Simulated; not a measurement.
## Electronic structure of C₄H₈B₂ in real space

Input

```
crystal:
  periodic: [false, false, false]
  atoms:
    - { symbol: B, position_ang: [0.2961, -1.7429, 1.2212] }
    - { symbol: C, position_ang: [1.1834, -0.4195, 1.1897] }
    - { symbol: B, position_ang: [0.8478, 0.4789, -0.1041] }
    - { symbol: C, position_ang: [-0.4305, 1.2574, -0.2512] }
    - { symbol: C, position_ang: [-1.1943, 0.77, -1.4675] }
    - { symbol: C, position_ang: [-1.7682, 0.4071, -2.4402] }
    - { symbol: H, position_ang: [0.3219, -2.4817, 0.332] }
    - { symbol: H, position_ang: [-0.4623, -1.8529, 2.1003] }
    - { symbol: H, position_ang: [1.0276, 0.2011, 2.1514] }
    - { symbol: H, position_ang: [2.2473, -0.7484, 1.1836] }
    - { symbol: H, position_ang: [1.7014, 0.6035, -0.9005] }
    - { symbol: H, position_ang: [-1.1283, 1.0721, 0.6553] }
    - { symbol: H, position_ang: [-1.69575, 0.63071, -0.50977] }
    - { symbol: H, position_ang: [-2.2954, 0.064, -3.2894] }
basis:
  gaussian: { orbitals: def2-SVP }
hamiltonian:
  xc: pbe
relax:
  f_tol: 0.02
  max_steps: 50
output:
  orbitals: {}
```

Command:

```sh
dft run input.yaml --threads 2 --pin off --max-ram 3072MiB --backend cpu --events-out ev --progress --plain --runs-dir out
```

The fields are those of the run's last geometry, not of the input's.

Theory: RKS PBE/def2-SVP.

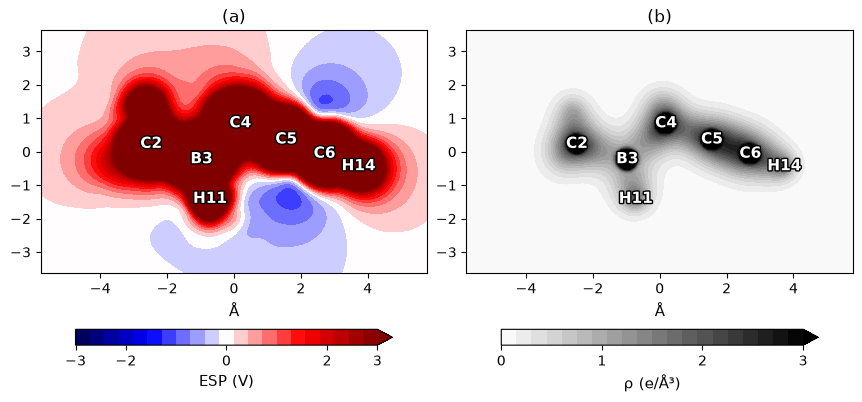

Figure 1. (a) molecular electrostatic potential; (b) total electron density on the plane of atoms B3, C4 and C5.

> Interpret the plot.

The section cuts through C, B and H sites.
C–C (1.22 Å): ρ at the midpoint is about 2.6 e/Å³.
C–B (1.57 Å): ρ is about 1.3 e/Å³ halfway.
C–H (1.08 Å): ρ at the midpoint is about 2 e/Å³.
B–H (1.22 Å): the density is about 1.2 e/Å³ at the midpoint.
In this plane, outside the dense part of the molecule, the potential is most negative (−1.2 V) near C6.

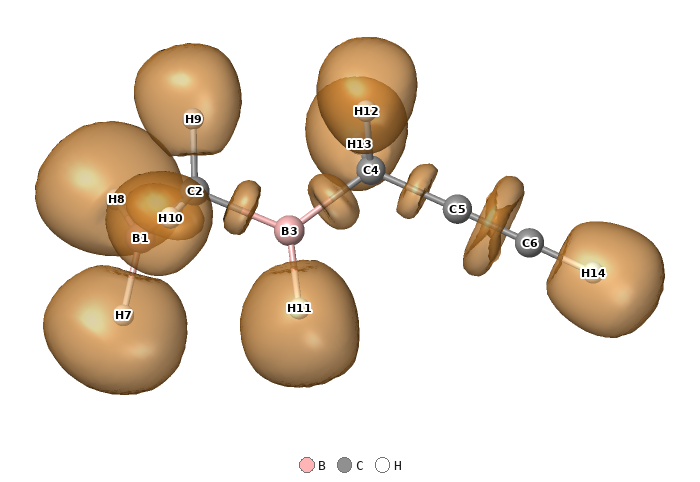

Figure 2. Isosurface of the ELF at 0.85 (orange), seen across its widest extent. Core shells and regions of very low density are left out.

> Describe the localisation domains.

The ELF exceeds this value in three regions between bonded B–C atoms (shared pairs), two regions between bonded C–C atoms (shared pairs) and eight regions around hydrogen nuclei. Along the contacts the grid gives the following. C–C (1.22 Å): the ELF peaks at about 0.85 between the atoms: a short, multiple covalent bond. C–B (1.56 Å): the ELF peaks at about 0.95 between the atoms; a covalent bond.

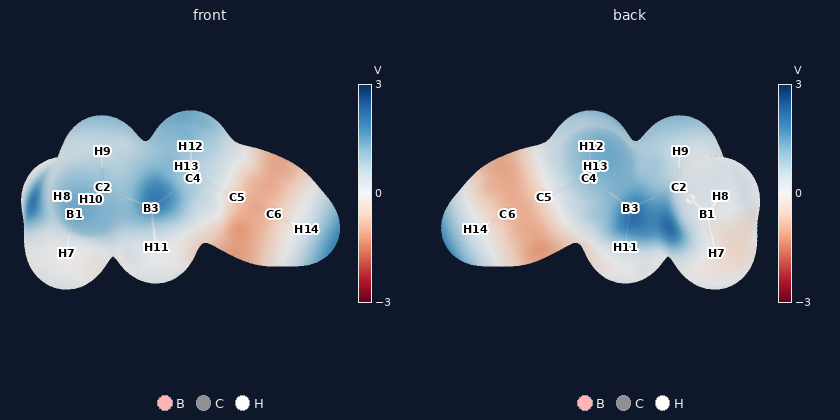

Figure 3. The electrostatic potential painted on the density surface at 0.004 e/bohr³, seen from the front and from behind; the colour scale runs from red (negative) to blue (positive).

> Where is the surface potential most negative and most positive?

The most negative region (about −1.2 V, or −28 kcal/mol for a unit charge) lies over C5 and C6, the most positive (about +2.3 V, or +53 kcal/mol for a unit charge) over B1 and B3.

Timing: the PBE/def2-SVP relaxation behind this (14 atoms in its input) took 53 s of wall time on 2 threads of Intel Xeon Platinum 8259CL (Skylake/Cascade Lake), with a peak memory of 0.18 GiB. The host was shared with other jobs. The program was a development build.
